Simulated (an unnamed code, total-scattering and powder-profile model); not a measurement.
## A powder scan of K3Al

Simulated profile: kinematic lines, pseudo-Voigt shape with a Gaussian part from the instrument and a Lorentzian part 0.9λ/(D cos θ) + 4ε tan θ from the sample; no absorption or asymmetry.

Set-up: Cu Kα1+Kα2 X-rays, λ = 1.5406 Å (Kα1); 5° to 95° in steps of 0.013°; instrument width H² = U tan²θ + V tan θ + W with U = 0.0285, V = -0.0079, W = 0.00899 deg²; strongest peak 30000 counts, Poisson noise, background 2 % of it at low angle. The phase is pure K3Al. A made-up structure: cell and coordinates come from a PBE relaxation of a made-up starting structure. Peaks picked from the smoothed scan:

```
2θ (°)  height  FWHM (°)
15.378     2.9     0.134
21.831     2.3     0.147
26.800   100.0     0.155
31.037    46.0     0.166
34.799     1.0     0.187
38.253     0.7     0.231
44.459    24.0     0.212
52.663    24.0     0.243
55.195     6.5     0.258
64.683     2.6     0.289
71.316     6.4     0.329
73.461     5.6     0.336
81.867     3.6     0.266
88.041     3.4     0.274
```

Picked widths are read at half the prominence, so those of peaks with close neighbours or at the end of the range are artefacts. Each line has a Kα2 partner, which isn't picked apart here.

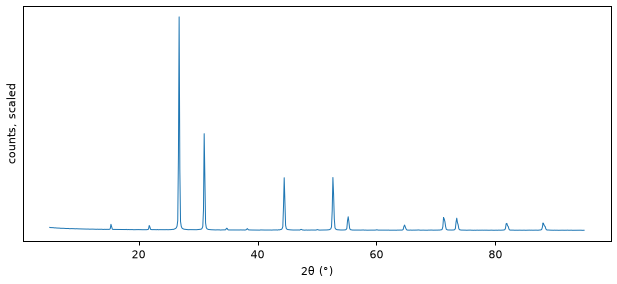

**Task.** Index the well-separated peaks and refine the cell.

On cubic axes (1/d² = (h² + k² + l²)/a²) the peaks free of neighbours at other d are 15.378° = 100, 21.831° = 110, 26.800° = 111, 31.037° = 200, 44.459° = 220, 52.663° = 311, 55.195° = 222, 64.683° = 400, 71.316° = 331, 73.461° = 420, 81.867° = 422, 88.041° = 511+333. Least squares on the picked positions gives a = 5.7597 Å, r.m.s. 0.0095° in 2θ. The other picked peaks are weak, overlap or lie at the end of the range, and are left out of the fit. Where Kα1 and Kα2 aren't resolved the maximum lies above the Kα1 position, which biases the cell low.

The simulation used a = 5.7601 Å in Pm-3m, with crystallites of 200 nm and microstrain 0.0002; 17 lines above 0.2 % of the strongest lie in the range and 14 maxima were picked. The fitted edges miss the true ones by up to 0.0004 Å.

In the true structure no condition holds for general hkl: the lattice is primitive. The space group sets no further condition on zones or rows. Absences alone leave P23, Pm-3, P432, P-43m and Pm-3m; intensities must choose among them.

Cost of the run (unnamed code, cell relaxation, PBE, K3Al, 4 atoms, k-mesh 5×5×5, cutoff 420 eV): 0.93 s of wall time on 4 threads of AMD EPYC 9B45 (Zen 5), shared host.

[Logs are printed without paths, hosts, clocks, repeated set-up lines and the standing remarks that a program may print on its own settings, such as how far it seeks lower states.]

[A formula made up here can match a known compound.]
